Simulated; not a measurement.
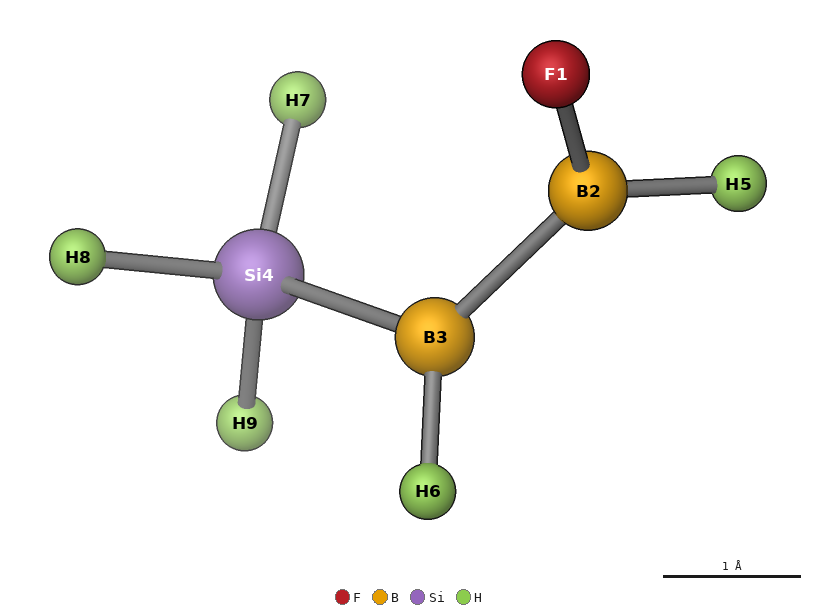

Orthographic view. Atoms fade into the background with distance from the viewer. Computed geometry: PBE0-D4/def2-TZVP optimisation. No frequency run is at hand to confirm it as a minimum.

Write a Z-matrix (Å, degrees) in the order of the atom numbers, with these reference atoms: 2 to 1; 3 to 2, 1; 4 to 3, 2, 1; 5 to 2, 1, 3; 6 to 3, 2, 5; 7 to 4, 3, 6; 8 to 4, 7, 3; 9 to 4, 7, 8.

```
F  
B    1   1.328
B    2   1.663   1   124.3
Si   3   2.013   2   123.3   1    88.1
H    2   1.210   1   116.1   3   178.2
H    3   1.199   2   121.0   5    87.3
H    4   1.487   3   114.7   6  -166.1
H    4   1.494   7   108.1   3   116.5
H    4   1.489   7   108.6   8   117.2
```

Run time: the PBE0-D4/def2-TZVP run behind this (9 atoms in its input) took 63 s of wall time on 2 threads of Arm Neoverse V1. The host was shared, so the time is rough. The program was a development build.
